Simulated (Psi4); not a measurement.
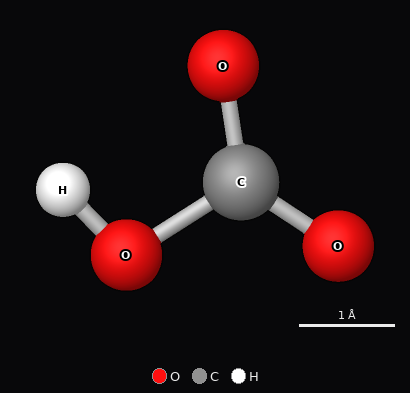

The structure as given in the input (ball-and-stick view, seen on its broad side). Bond lengths as drawn: C–O 1.23 to 1.43 Å and H–O 0.96 Å.

## Single-point calculation of CHO₃ (charge −1)

- system: CHO₃, charge −1
- method: MN15/def2-SVP, RKS (Psi4 1.11)

The geometry comes from this level: PBE0-D4/def2-TZVPD.

**The input (cho3.py)**
```python
import psi4

psi4.set_memory(1600000000)
psi4.set_num_threads(1)
psi4.core.set_output_file('psi4.out', False)

molecule = psi4.geometry("""
-1 1
O      0.160900    -1.120800    -0.668400
C      0.199300    -0.303100     0.271800
O      0.625100    -0.387700     1.423300
O     -0.358100     0.971500    -0.056000
H     -0.627200     0.840200    -0.970600
symmetry c1
""")

psi4.set_options({
    'puream': True,
    'scf_type': 'pk',
    'dft_radial_points': 50,
    'dft_spherical_points': 194,
})

result = psi4.energy('mn15/def2-SVP', molecule=molecule)
print(f'mn15/def2-SVP energy: {result:.10f} Eh')
```

Run on 1 thread of AMD EPYC (Zen 3), 24 GiB of memory available, shared host.

Launched with:
```bash
python cho3.py
```

**The program's output**
```
=> Loading Basis Set <=

    Name: DEF2-SVP
    Role: ORBITAL
    Keyword: BASIS

         ---------------------------------------------------------
                                   SCF
                              RKS Reference
                        1 Threads,   1525 MiB Core
         ---------------------------------------------------------

  ==> Geometry <==

    Molecular point group: c1
    Full point group: C1

    Geometry (in Angstrom), charge = -1, multiplicity = 1:

       Center              X                  Y                   Z               Mass
    ------------   -----------------  -----------------  -----------------  -----------------
         O            0.019838289337    -0.934224901335    -0.889119525282    15.994914619570
         C            0.058238289337    -0.116524901335     0.051080474718    12.000000000000
         O            0.484038289337    -0.201124901335     1.202580474718    15.994914619570
         O           -0.499161710663     1.158075098665    -0.276719525282    15.994914619570
         H           -0.768261710663     1.026775098665    -1.191319525282     1.007825032230

  Running in c1 symmetry.

  Rotational constants: A =      0.41399  B =      0.38842  C =      0.20040 [cm^-1]
  Rotational constants: A =  12410.97202  B =  11644.41753  C =   6007.74059 [MHz]
  Nuclear repulsion =  113.495534010708070

  Charge       = -1
  Multiplicity = 1
  Electrons    = 32
  Nalpha       = 16
  Nbeta        = 16

  ==> Algorithm <==

  SCF Algorithm Type is PK.
  DIIS enabled.
  MOM disabled.
  Fractional occupation disabled.
  Guess Type is SAD.
  Energy threshold   = 1.00e-06
  Density threshold  = 1.00e-06
  Integral threshold = 1.00e-12

  ==> Primary Basis <==

  Basis Set: DEF2-SVP
    Blend: DEF2-SVP
    Number of shells: 27
    Number of basis functions: 61
    Number of Cartesian functions: 65
    Spherical Harmonics?: true
    Max angular momentum: 2

  ==> DFT Potential <==

   => LibXC <=

    Version 7.1.2

   => Composite Functional: MN15 <=

   MN15 Hybrid Meta-GGA Exchange-Correlation Functional

    Deriv               =              1
    GGA                 =           TRUE
    Meta                =           TRUE

    Exchange Hybrid     =           TRUE
    MP2 Hybrid          =          FALSE

   => Exchange Functionals <=

    1.0000   XC_HYB_MGGA_X_MN15

   => Exact (HF) Exchange <=

    0.4400               HF

   => Correlation Functionals <=

    1.0000   XC_MGGA_C_MN15

   => LibXC Density Thresholds  <==

    XC_MGGA_C_MN15:  1.00E-15
    XC_HYB_MGGA_X_MN15:  1.00E-15

   => Molecular Quadrature <=

    Radial Scheme          =       TREUTLER
    Pruning Scheme         =           NONE
    Nuclear Scheme         =       TREUTLER

    Blocking Scheme        =         OCTREE
    BS radius alpha        =              1
    Pruning alpha          =              1
    Radial Points          =             50
    Spherical Points       =            194
    Total Points           =          47111
    Total Blocks           =            434
    Max Points             =            256
    Max Functions          =             60
    Weights Tolerance      =       1.00E-15

  ==> Integral Setup <==

  Using in-core PK algorithm.
   Calculation information:
      Number of atoms:                   5
      Number of AO shells:              27
      Number of primitives:             53
      Number of atomic orbitals:        65
      Number of basis functions:        61

      Integral cutoff                 1.00e-12
      Number of threads:                 1

  Performing in-core PK
  Using 3577772 doubles for integral storage.
  We computed 70125 shell quartets total.
  Whereas there are 71631 unique shell quartets.

  ==> DiskJK: Disk-Based J/K Matrices <==

    J tasked:                  Yes
    K tasked:                  Yes
    wK tasked:                  No
    Memory [MiB]:              953
    Schwarz Cutoff:          1E-12

  Cached 100.0% of DFT collocation blocks in 0.186 [GiB].

  Minimum eigenvalue in the overlap matrix is 1.0558469172E-02.
  Reciprocal condition number of the overlap matrix is 2.4431687682E-03.
    Using symmetric orthogonalization.

  ==> Pre-Iterations <==

  SCF Guess: Superposition of Atomic Densities via on-the-fly atomic UHF (no occupation information).

   -------------------------
    Irrep   Nso     Nmo
   -------------------------
     A         61      61
   -------------------------
    Total      61      61
   -------------------------

  ==> Iterations <==

                        Total Energy        Delta E     RMS |[F,P]|

   @RKS iter SAD:  -263.28704311197424   -2.63287e+02   0.00000e+00
   @RKS iter   1:  -263.64771335595310   -3.60670e-01   1.50116e-02 DIIS/ADIIS
   @RKS iter   2:  -263.52981328237775    1.17900e-01   1.80406e-02 DIIS/ADIIS
   @RKS iter   3:  -263.95024306303605   -4.20430e-01   1.55881e-03 DIIS/ADIIS
   @RKS iter   4:  -263.95359544464571   -3.35238e-03   5.12682e-04 DIIS/ADIIS
   @RKS iter   5:  -263.95388683157489   -2.91387e-04   2.09682e-04 DIIS/ADIIS
   @RKS iter   6:  -263.95394784129019   -6.10097e-05   3.58662e-05 DIIS
   @RKS iter   7:  -263.95394887176980   -1.03048e-06   2.60100e-05 DIIS
   @RKS iter   8:  -263.95394981745852   -9.45689e-07   1.83432e-06 DIIS
   @RKS iter   9:  -263.95394982845403   -1.09955e-08   3.61776e-07 DIIS
  Energy and wave function converged.

  ==> Post-Iterations <==

   Electrons on quadrature grid:
      Ntotal   =   32.0000061807 ; deviation = 6.181e-06

    Orbital Energies [Eh]
    ---------------------

    Doubly Occupied:

       1A    -18.597404     2A    -18.522566     3A    -18.518240
       4A     -9.945390     5A     -0.876328     6A     -0.771350
       7A     -0.741364     8A     -0.375851     9A     -0.266995
      10A     -0.252708    11A     -0.247120    12A     -0.199083
      13A     -0.121733    14A     -0.084777    15A     -0.063194
      16A     -0.048227

    Virtual:

      17A      0.313784    18A      0.359322    19A      0.466086
      20A      0.593182    21A      0.660919    22A      0.735955
      23A      0.743534    24A      0.833535    25A      0.845038
      26A      0.947437    27A      1.165516    28A      1.176657
      29A      1.209196    30A      1.211450    31A      1.254854
      32A      1.312267    33A      1.366565    34A      1.411100
      35A      1.417193    36A      1.568098    37A      1.648475
      38A      1.782482    39A      1.838155    40A      1.860663
      41A      1.868062    42A      1.910525    43A      2.109209
      44A      2.293699    45A      2.360270    46A      2.514726
      47A      2.895688    48A      2.908938    49A      2.923429
      50A      2.989512    51A      3.043056    52A      3.052539
      53A      3.164053    54A      3.254772    55A      3.317877
      56A      3.517349    57A      3.537205    58A      3.588362
      59A      3.807739    60A      3.867418    61A      4.028493

    Final Occupation by Irrep:
              A
    DOCC [    16 ]
    NA   [    16 ]
    NB   [    16 ]

  @RKS Final Energy:  -263.95394982845403

   => Energetics <=

    Nuclear Repulsion Energy =            113.4955340107080701
    One-Electron Energy =                -596.5592396511785864
    Two-Electron Energy =                 237.2919287995643174
    DFT Exchange-Correlation Energy =     -18.1821729875478120
    Empirical Dispersion Energy =           0.0000000000000000
    VV10 Nonlocal Energy =                  0.0000000000000000
    Total Energy =                       -263.9539498284540286

Computation Completed

Properties will be evaluated at   0.000000,   0.000000,   0.000000 [a0]

Properties computed using the SCF density matrix

 Multipole Moments:

 ------------------------------------------------------------------------------------
     Multipole            Electronic (a.u.)      Nuclear  (a.u.)        Total (a.u.)
 ------------------------------------------------------------------------------------

 L = 1.  Multiply by 2.5417464519 to convert [e a0] to [Debye]
 Dipole X            :          0.2762089           -0.7201993           -0.4439904
 Dipole Y            :         -0.3407218            0.9626795            0.6219577
 Dipole Z            :          0.4570678           -1.1166492           -0.6595813
 Magnitude           :                                                    1.0094584

 ------------------------------------------------------------------------------------

	total time  =          3 seconds =       0.05 minutes
```

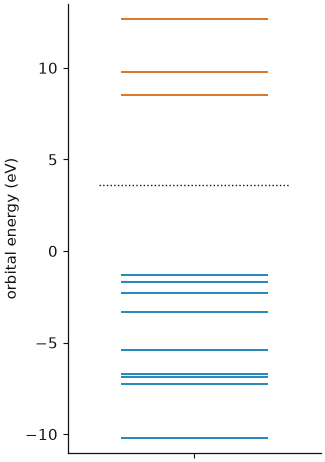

Orbital energies near the frontier; the dotted line parts filled from empty levels, and levels within 0.02 eV of each other stand side by side. Highest filled −1.31 eV, lowest empty 8.54 eV, 9.85 eV apart.

**Summary**

| quantity | value |
| --- | --- |
| outcome | converged |
| total energy | −263.953950 hartree |
| basis functions | 61 |
| HOMO | −1.31 eV |
| LUMO | 8.54 eV |
| wall time | 4.5 s |
| peak memory | 0.4 GiB |
